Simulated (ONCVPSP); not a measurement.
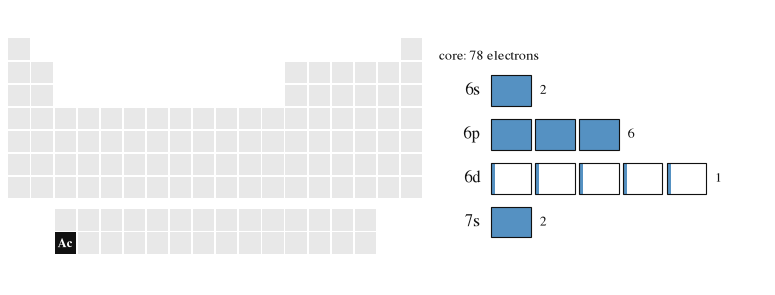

*Left, the place of actinium in the periodic table; right, the valence shells of the reference configuration: a box for each of the 2l + 1 orbitals, shaded by the share of the shell that is filled, with the electron count at the right.*

Run report: Ac, pseudopotential generation

System: actinium (Ac, Z = 89), core [Xe] 4f14 5d10, reference valence 6s2 6p6 6d1 7s2, valence charge 11.
Method: ONCV potential, PBEsol, scalar-relativistic, made with ONCVPSP 4.0.1.

**Input file**
```
# ATOM AND REFERENCE CONFIGURATION
# atsym  z   nc   nv     iexc    psfile
  Ac 89.00   13    4  -116133      upf
#
#   n    l    f
    1    0    2.00
    2    0    2.00
    2    1    6.00
    3    0    2.00
    3    1    6.00
    3    2   10.00
    4    0    2.00
    4    1    6.00
    4    2   10.00
    4    3   14.00
    5    0    2.00
    5    1    6.00
    5    2   10.00
    6    0    2.00
    6    1    6.00
    6    2    1.00
    7    0    2.00
#
# PSEUDOPOTENTIAL AND OPTIMIZATION
# lmax
    3
#
#   l,   rc,      ep,       ncon, nbas, qcut
    0    2.80    0.00    5    8    3.80
    1    2.05    0.00    3    8    4.60
    2    4.00    0.00    4    8    3.70
    3    4.00    0.17    4    7    4.10
#
# LOCAL POTENTIAL
# lloc, lpopt,  rc(5),   dvloc0
    4    3    1.90    6.00
#
# VANDERBILT-KLEINMAN-BYLANDER PROJECTORs
# l, nproj, debl
    0    2    3.70
    1    1    3.60
    2    2    3.90
    3    2    1.00
#
# MODEL CORE CHARGE
# icmod, fcfact, rcfact
    3    5.00    1.25
#
# LOG DERIVATIVE ANALYSIS
# epsh1, epsh2, depsh
   -3.00    5.00    0.02
#
# OUTPUT GRID
# rlmax, drl
    6.00    0.01
#
# TEST CONFIGURATIONS
# ncnf
    4
# nvcnf
#   n    l    f
    4
    6    0    2.00
    6    1    6.00
    6    2    1.00
    7    0    1.00
#
    4
    6    0    2.00
    6    1    6.00
    6    2    1.00
    7    0    0.00
#
    4
    6    0    2.00
    6    1    6.00
    6    2    0.00
    7    0    0.00
#
    5
    6    0    2.00
    6    1    6.00
    6    2    1.00
    7    0    0.00
    7    1    1.00
#
```

Hardware: 1 CPU thread, shared host.

Run as:
```bash
oncvpsp.x < Ac.dat > Ac.out
```

**The program's output (extracts)**
```
ONCVPSP  (Optimized Norm-Conservinng Vanderbilt PSeudopotential)
scalar-relativistic version 4.0.1

#   n    l    f        energy (Ha)
    1    0    2.00    -3.9354695E+03
    2    0    2.00    -7.2652472E+02
    2    1    6.00    -6.0986953E+02
    3    0    2.00    -1.8116490E+02
    3    1    6.00    -1.4851409E+02
    3    2   10.00    -1.1880359E+02
    4    0    2.00    -4.5000076E+01
    4    1    6.00    -3.4325650E+01
    4    2   10.00    -2.3116362E+01
    4    3   14.00    -1.1053732E+01
    5    0    2.00    -9.6560919E+00
    5    1    6.00    -6.4333917E+00
    5    2   10.00    -2.9436261E+00
    6    0    2.00    -1.4937808E+00
    6    1    6.00    -7.4011725E-01
    6    2    1.00    -8.3420637E-02
    7    0    2.00    -1.4605582E-01

Reference configufation results
  iterations    23
  all-electron total energy (Ha)   -2.56974433D+04

Begin loop to  construct optimized pseudo wave functions
and semi-local pseudopoentials for all angular momenta

Calculating optimized projector #   1

 for l=   0

    Fraction of norm inside rc  0.978426
    Optimizing pswf for qcut=   3.79 a_B^-1,  ecut=   7.20 Ha
    Residual kinetic energy error=  4.17D-04 Ha

    Energy error per electron        Cutoff
         Ha          eV             Ha
         0.01000     0.27211        4.36
         0.00100     0.02721        6.59
         0.00010     0.00272       17.22
         0.00001     0.00027       21.79

Calculating optimized projector #   2

 for l=   0

    Fraction of norm inside rc  0.120799
    Optimizing pswf for qcut=   3.79 a_B^-1,  ecut=   7.20 Ha
    Residual kinetic energy error=  3.50D-04 Ha

    Energy error per electron        Cutoff
         Ha          eV             Ha
         0.01000     0.27211        2.29
         0.00100     0.02721        6.29
         0.00010     0.00272       11.70
         0.00001     0.00027       23.90

Calculating optimized projector #   1

 for l=   1

    Fraction of norm inside rc  0.588023
    Optimizing pswf for qcut=   4.60 a_B^-1,  ecut=  10.56 Ha
    Residual kinetic energy error=  3.07D-04 Ha

    Energy error per electron        Cutoff
         Ha          eV             Ha
         0.01000     0.27211        6.37
         0.00100     0.02721        9.18
         0.00010     0.00272       24.16
         0.00001     0.00027       68.57

   Wellstate for l =  2  n = 11
     eigenvalue =   3.8166
     asymptotic potential =   4.3166
     half-point radius =  6.4687

Calculating optimized projector #   1

 for l=   2

    Fraction of norm inside rc  0.686423
    Optimizing pswf for qcut=   3.70 a_B^-1,  ecut=   6.85 Ha
    Residual kinetic energy error=  1.02D-07 Ha

    Energy error per electron        Cutoff
         Ha          eV             Ha
         0.01000     0.27211        2.67
         0.00100     0.02721        3.81
         0.00010     0.00272        4.78
         0.00001     0.00027        5.53

Calculating optimized projector #   2

 for l=   2

    Fraction of norm inside rc  0.203182
    Optimizing pswf for qcut=   3.70 a_B^-1,  ecut=   6.85 Ha
    Residual kinetic energy error=  8.58D-04 Ha

    Energy error per electron        Cutoff
         Ha          eV             Ha
         0.01000     0.27211        5.57
         0.00100     0.02721        6.91
         0.00010     0.00272       11.26
         0.00001     0.00027       16.42

WARNING wellstate: localized bound state found for n= 5 l= 3
WARNING this state with energy  0.00019188
WARNING will be used for the first projector

   Wellstate for l =  3  n =  8
     eigenvalue =   1.0002
     asymptotic potential =   1.5002
     half-point radius =  8.3965

Calculating optimized projector #   1

 for l=   3

    Fraction of norm inside rc  0.897953
    Optimizing pswf for qcut=   4.10 a_B^-1,  ecut=   8.40 Ha
    Residual kinetic energy error=  1.56D-04 Ha

    Energy error per electron        Cutoff
         Ha          eV             Ha
         0.01000     0.27211        5.95
         0.00100     0.02721        7.11
         0.00010     0.00272       38.32

Calculating optimized projector #   2

 for l=   3

    Fraction of norm inside rc  0.259323
    Optimizing pswf for qcut=   4.10 a_B^-1,  ecut=   8.40 Ha
    Residual kinetic energy error=  1.01D-03 Ha

    Energy error per electron        Cutoff
         Ha          eV             Ha
         0.01000     0.27211        7.02
         0.00100     0.02721        9.08
         0.00010     0.00272       15.78
         0.00001     0.00027       19.70

Construct Vanderbilt / Kleinmman-Bylander projectors

B matrix Hermiticity error, ll=   0
   1   2    1.1193E-04

  Orthonormal projector coefficients -1.3071E+00  8.7994E-01

B matrix Hermiticity error, ll=   2
   1   2    1.6487E-04

  Orthonormal projector coefficients  3.8109E+01  5.5534E-01

B matrix Hermiticity error, ll=   3
   1   2    6.6804E-05

  Orthonormal projector coefficients -2.1762E+00 -7.9952E-01

Model core correction analysis
  based on d2Exc/dn_idn_j

d2excae - all-electron derivatives

   -2.311554D-02   -1.861756D-02   -4.881990D-03   -1.620801D-03
   -1.861753D-02   -2.023226D-02   -9.508266D-03   -3.407742D-03
   -4.881951D-03   -9.508121D-03   -1.632200D-02   -1.605759D-02
   -1.620743D-03   -3.407307D-03   -1.605302D-02   -2.179172D-02

d2excps - pseudofunction derivatives with no core correction

   -3.818044D-02   -2.384278D-02   -6.089821D-03   -3.265811D-03
   -2.384366D-02   -2.343613D-02   -1.019556D-02   -3.890391D-03
   -6.089973D-03   -1.019541D-02   -1.631829D-02   -1.615382D-02
   -3.266764D-03   -3.889980D-03   -1.614926D-02   -2.195224D-02

rms 2nd derivative error    4.341800E-03

rmatch, rhocmatch    1.4066    2.4397

Teter function model core charge with specified parameters

d2excps - pseudofunction derivatives with core correction

   -2.336256D-02   -1.831285D-02   -5.348145D-03   -1.856723D-03
   -1.831267D-02   -2.057127D-02   -9.834744D-03   -3.469119D-03
   -5.348101D-03   -9.834606D-03   -1.631723D-02   -1.610858D-02
   -1.856664D-03   -3.468678D-03   -1.610401D-02   -2.180916D-02

rms 2nd derivative error    2.662109E-04

Pseudoatom total energy  -29.959116

Diagnostic tests using Vanderbilt-Kleinman-Bylander pseudopotentials
  1 or more projectors used as specified by nproj input data

   l    rcore       rmatch      e in        delta e   norm test  slope test

   0   2.8154622   2.9009457  -1.4937808   0.0000007   1.0001366   1.0001277
   0   2.8154622   2.9009457  -0.1460558   0.0000006   1.0000168   1.0000133

   1   2.0504856   2.1127428  -0.7401172   0.0000583   1.0000065   1.0001835

   2   4.0071035   4.1287678  -0.0834206   0.0000004   0.9997046   0.9997114
   2   4.0071035   4.1287678   3.8165794   0.0000074   1.0002696   1.0002696

   3   4.0071035   4.1287678   0.0001919  -0.0000000   1.0000997   1.0000997
   3   4.0071035   4.1287678   1.0001919   0.0000003   1.0000625   1.0000625

 Testing for bound ghosts
   n   l    E NL Schr. Eq   E Basis Diag.   E Cutoff

   1   0       -1.493780       -1.493763     33.50
   2   0       -0.146055       -0.139502     33.50

   2   1       -0.740059       -0.739888     52.79

   3   2       -0.083420       -0.083202     21.46

 Testing for highly-localized positive-energy ghosts
       l    <radius>/rc     E Basis Diag.   E Cutoff

       2        0.315808       47.029622     21.46  WARNING - GHOST(+)

Test configuration 0

   n   l     f        eae           eps        diff
   1   0  2.0000-3935.46954527
   2   0  2.0000 -726.52471717
   2   1  6.0000 -609.86952548
   3   0  2.0000 -181.16489511
   3   1  6.0000 -148.51408653
   3   2 10.0000 -118.80358663
   4   0  2.0000  -45.00007590
   4   1  6.0000  -34.32564960
   4   2 10.0000  -23.11636200
   4   3 14.0000  -11.05373150
   5   0  2.0000   -9.65609187
   5   1  6.0000   -6.43339171
   5   2 10.0000   -2.94362608
   6   0  2.0000   -1.49378079   -1.49378010    6.84D-07
   6   1  6.0000   -0.74011725   -0.74005897    5.83D-05
   6   2  1.0000   -0.08342064   -0.08342025    3.89D-07
   7   0  2.0000   -0.14605582   -0.14605526    5.62D-07

    Total energies and differences
      AE_ref= -2.56974433D+04  AE_tst= -2.56974433D+04  dif=  0.00D+00
      PS_ref= -2.99591156D+01  PS_tst= -2.99591156D+01  dif= -4.97D-14
      PSP excitation error=  4.97D-14

Test configuration 1

   n   l     f        eae           eps        diff
   1   0  2.0000-3935.68504656
   2   0  2.0000 -726.73965718
   2   1  6.0000 -610.08446339
   3   0  2.0000 -181.37986086
   3   1  6.0000 -148.72905089
   3   2 10.0000 -119.01851887
   4   0  2.0000  -45.21501683
   4   1  6.0000  -34.54057355
   4   2 10.0000  -23.33126348
   4   3 14.0000  -11.26863159
   5   0  2.0000   -9.87072812
   5   1  6.0000   -6.64789949
   5   2 10.0000   -3.15780816
   6   0  2.0000   -1.70698800   -1.70862634   -1.64D-03
   6   1  6.0000   -0.95213444   -0.95257898   -4.45D-04
   6   2  1.0000   -0.27475934   -0.27479827   -3.89D-05
   7   0  1.0000   -0.32005255   -0.32043116   -3.79D-04

    Total energies and differences
      AE_ref= -2.56974433D+04  AE_tst= -2.56972118D+04  dif=  2.31D-01
      PS_ref= -2.99591156D+01  PS_tst= -2.97274624D+01  dif=  2.32D-01
      PSP excitation error= -2.20D-04

Test configuration 2

   n   l     f        eae           eps        diff
   1   0  2.0000-3935.93592602
   2   0  2.0000 -726.98979109
   2   1  6.0000 -610.33458763
   3   0  2.0000 -181.62997802
   3   1  6.0000 -148.97916289
   3   2 10.0000 -119.26859974
   4   0  2.0000  -45.46502090
   4   1  6.0000  -34.79054155
   4   2 10.0000  -23.58119312
   4   3 14.0000  -11.51855450
   5   0  2.0000  -10.12007483
   5   1  6.0000   -6.89698598
   5   2 10.0000   -3.40630549
   6   0  2.0000   -1.95325664   -1.95744814   -4.19D-03
   6   1  6.0000   -1.19506475   -1.19634501   -1.28D-03
   6   2  1.0000   -0.48996283   -0.48983268    1.30D-04

    Total energies and differences
      AE_ref= -2.56974433D+04  AE_tst= -2.56967988D+04  dif=  6.44D-01
      PS_ref= -2.99591156D+01  PS_tst= -2.93135951D+01  dif=  6.46D-01
      PSP excitation error= -1.09D-03

Test configuration 3

psatom: WARNING lschvkbb convergence error n,l,iter=   3   2   4
ea(ii),et,emin,emax -9.015081E-02 -9.916589E-02 -9.916589E-02 -9.916589E-02
run_config: WARNING for fully non-local PS atom, stg. 1
 WARNING no output for configuration 4

Test configuration 4

   n   l     f        eae           eps        diff
   1   0  2.0000-3935.73342147
   2   0  2.0000 -726.78791065
   2   1  6.0000 -610.13267264
   3   0  2.0000 -181.42826294
   3   1  6.0000 -148.77744646
   3   2 10.0000 -119.06690396
   4   0  2.0000  -45.26344418
   4   1  6.0000  -34.58898658
   4   2 10.0000  -23.37966403
   4   3 14.0000  -11.31703635
   5   0  2.0000   -9.91895747
   5   1  6.0000   -6.69600377
   5   2 10.0000   -3.20566915
   6   0  2.0000   -1.75432286   -1.75619030   -1.87D-03
   6   1  6.0000   -0.99742237   -0.99707830    3.44D-04
   6   2  1.0000   -0.30767249   -0.30693003    7.42D-04
   7   1  1.0000   -0.21355964   -0.21435350   -7.94D-04

    Total energies and differences
      AE_ref= -2.56974433D+04  AE_tst= -2.56970797D+04  dif=  3.64D-01
      PS_ref= -2.99591156D+01  PS_tst= -2.95959228D+01  dif=  3.63D-01
      PSP excitation error=  4.20D-04
```

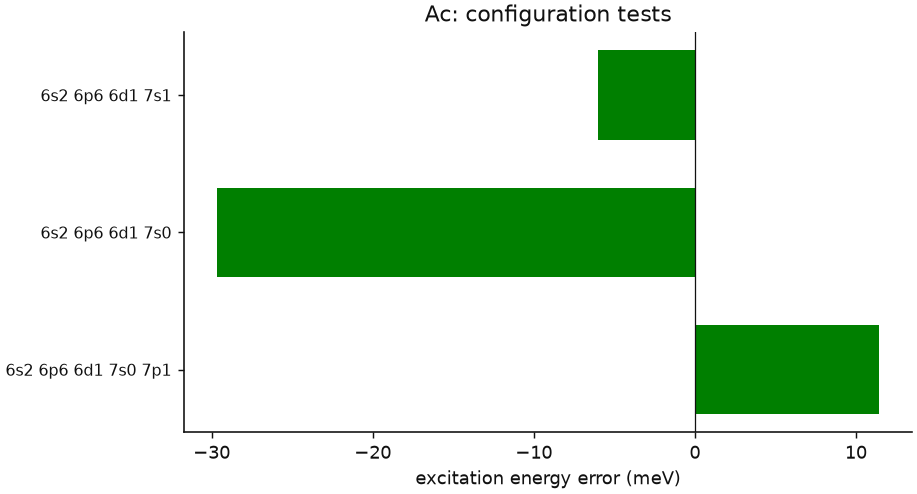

*Errors, all-electron minus pseudo, of the energies of valence configurations relative to the unpolarised reference 6s2 6p6 6d1 7s2. Not all tests gave a result: 1 of 4 tests not solved.*

- Worst configuration: 6s2 6p6 6d1 7s0 (charge +2): the error is -30 meV on an all-electron energy of +17.54 eV relative to the reference, or 0.17 %.
- Errors in meV: 6s2 6p6 6d1 7s1: -6.0; 6s2 6p6 6d1 7s0: -30; 6s2 6p6 6d1 7s0 7p1: +11.
- Configurations within 10 meV and within 50 meV: 1 and 3 of 3.

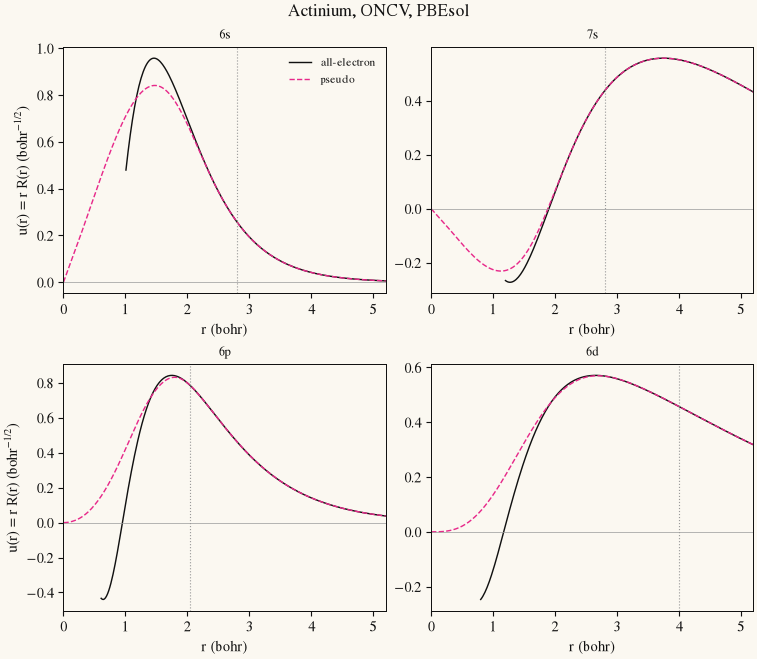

*Partial waves u(r) = r R(r), all-electron (solid) and pseudo (dashed). Dotted lines mark the matching radii. The innermost oscillations of some all-electron curves aren't drawn.*

Pseudo-waves: 6s has no node; 7s has a node at about 1.9 bohr; 6p has no node; 6d has no node. A node in 7s is expected, since a lower shell of the same l is also in the valence and the two must stay orthogonal.

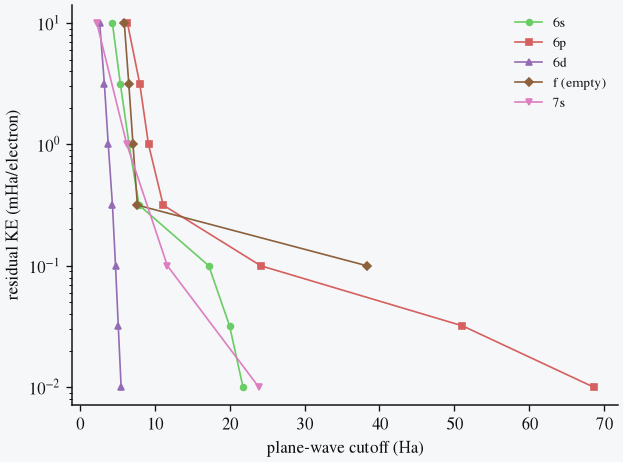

*Residual kinetic energy of the pseudo-waves (the first of each channel, and further valence shells) beyond the plane-wave cutoff, as the generator prints it.*

- Cutoffs for 1 mHa per electron: 6p: 9.2 Ha; f (empty): 7.1 Ha; 6s: 6.6 Ha; 7s: 6.3 Ha; 6d: 3.8 Ha.
- Cutoffs for the occupied states: 9.2 Ha for 1 mHa and 24 Ha for 0.1 mHa per electron. The first is set by 6p.
- Hardest wave at 1 mHa per electron: 6p, with rc = 2.05 bohr and qcut = 4.6 1/bohr. The optimisation minimises, but can't always remove, the kinetic energy above qcut²/2 = 10.6 Ha, and a larger rc would as a rule soften the wave at some cost in transferability.

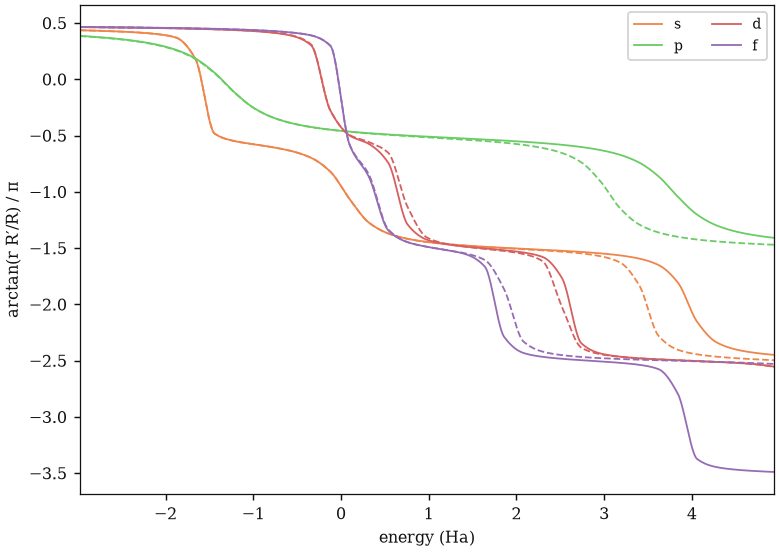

*Unwrapped phase arctan(r R′/R) in units of π against energy, all-electron (solid) and pseudo (dashed); the pseudo phase is matched to the all-electron one at the reference energy. Here R(r) is the radial function. A near-vertical step is a level narrower than the spacing of the points behind the curves.*

- Range over which the phases agree within 0.05 rad: s: up to about 2.8 Ha; p: up to about 1.7 Ha; d: up to about 0.3 Ha; f: up to about 0.3 Ha.
- Ghost states: Going away from the reference energies, the phases part by more than π/2 in: s at about 3.5 Ha (above its reference energy, pseudo phase lower); p at about 3.2 Ha (above its reference energy, pseudo phase lower); f at about 3.9 Ha (above its reference energy, pseudo phase higher). Such a step is either a state that only one of the two atoms has or an ordinary level shifted in energy. The separate test gives: no bound ghost flagged; no localised positive-energy state flagged (flags above 300 eV left out).

**Results in brief**

- outcome: generated
- cutoffs needed: 9.2 Ha and 24 Ha (the cutoffs at which the residual kinetic energy of the hardest occupied pseudo-wave falls to 1 and 0.1 mHa per electron)
- ghost test: no bound ghost flagged; no localised positive-energy state flagged (flags above 300 eV left out)
- configuration tests: 1 of 4 tests not solved
- rms error of d²Exc/dni dnj: 4.34 mHa without and 0.27 mHa with the model core
- largest excitation error among the tests solved: -30 meV (all-electron minus pseudo) for 6s2 6p6 6d1 7s0
- range over which the phases arctan(r R′/R) at the test radius agree within 0.05 rad (a looser test near the poles than one of phase shifts): s: up to about 2.8 Ha; p: up to about 1.7 Ha; d: up to about 0.3 Ha; f: up to about 0.3 Ha
- wall time: 6.4 s

**Remarks**

Warnings of the program, in the generation or the tests: wellstate: localized bound state found for n= 5 l= 3; psatom: WARNING lschvkbb convergence error n,l,iter= 3 2 4.
